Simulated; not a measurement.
# Formation energy of B_Al in AlN

B on an Al site (B_Al) in AlN (F4̄3m), in a supercell of 54 atoms, by r²SCAN. Formation energies are given with chemical potentials of the pure elements. For Al that is the Al-rich limit. Other conditions shift all charge states alike, by an amount that depends on the compounds of B too. The solid line is the lowest formation energy, dotted lines continue each charge state, and the slope is the charge.

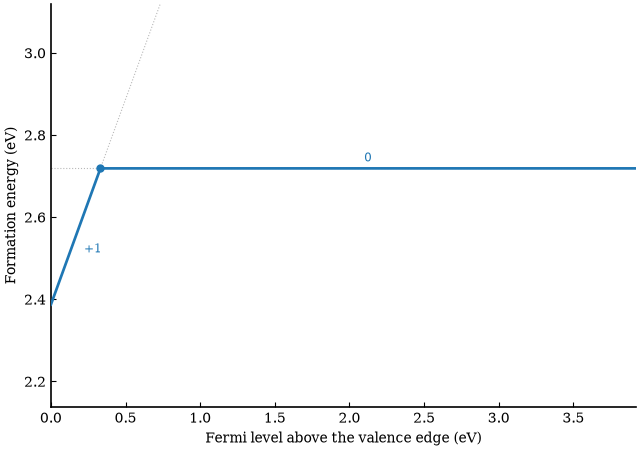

From the valence edge to the conduction edge the lowest charge state goes +1 → 0. The transition level is ε(+1/0) = 0.33 eV, counted from the valence edge.

Charge states from +1 to −1 were run. In charge state −1 carriers would sit in a band of the host, so it is left out. Charged states carry corrections for the periodic images and the potential's zero, of up to 0.12 eV. The gap is 3.92 eV in r²SCAN, as a rule still less than the measured one. B is taken from the pure element. If one of its compounds is more stable under these conditions, the defect costs more, by the same amount in every charge state. The host's structure is taken as given; whether AlN has it at room conditions isn't tested.

Values given without a source come from calculations.

Wall times in the study that this comes from, which may hold more runs than are used here, all on 4 threads of Arm Neoverse V1, shared host:

| run | level | formula | atoms | charge | k-mesh | cutoff | runs | wall time |
| --- | --- | --- | --- | --- | --- | --- | --- | --- |
| relaxation of atoms | r2SCAN, spin-polarised | Al26BN27 | 54 | -1 | 1×1×1 | 500 eV | 1 | 3 min |
| relaxation of atoms | r2SCAN | Al26BN27 | 54 | 0 | 1×1×1 | 500 eV | 1 | 51 s |
| relaxation of atoms | r2SCAN, spin-polarised | Al26BN27 | 54 | +1 | 1×1×1 | 500 eV | 1 | 6 min |
| relaxation of atoms and bands | r2SCAN | AlN | 2 | 0 | 3×3×3 | 500 eV | 1 | 2.3 s |
| SCF and fields at the nuclei, from a saved state | r2SCAN, spin-polarised | Al26BN27 | 54 | -1 | 2×2×2 | 500 eV | 1 | 2.2 min |
| SCF, from a saved state | r2SCAN | Al26BN27 | 54 | 0 | 2×2×2 | 500 eV | 3 | 37 to 45 s each |
| SCF and fields at the nuclei, from a saved state | r2SCAN, spin-polarised | Al26BN27 | 54 | +1 | 2×2×2 | 500 eV | 1 | 1.7 min |
| SCF and bands | r2SCAN | AlN | 2 | 0 | 6×6×6 | 500 eV | 1 | 1.8 s |
| place-levels (post-processing) | r2SCAN | Al26BN27 | 54 | 0 | – | – | 1 | 0.36 s |

Each time is that of one step. Some steps read the files of earlier runs, which need not all be listed here.
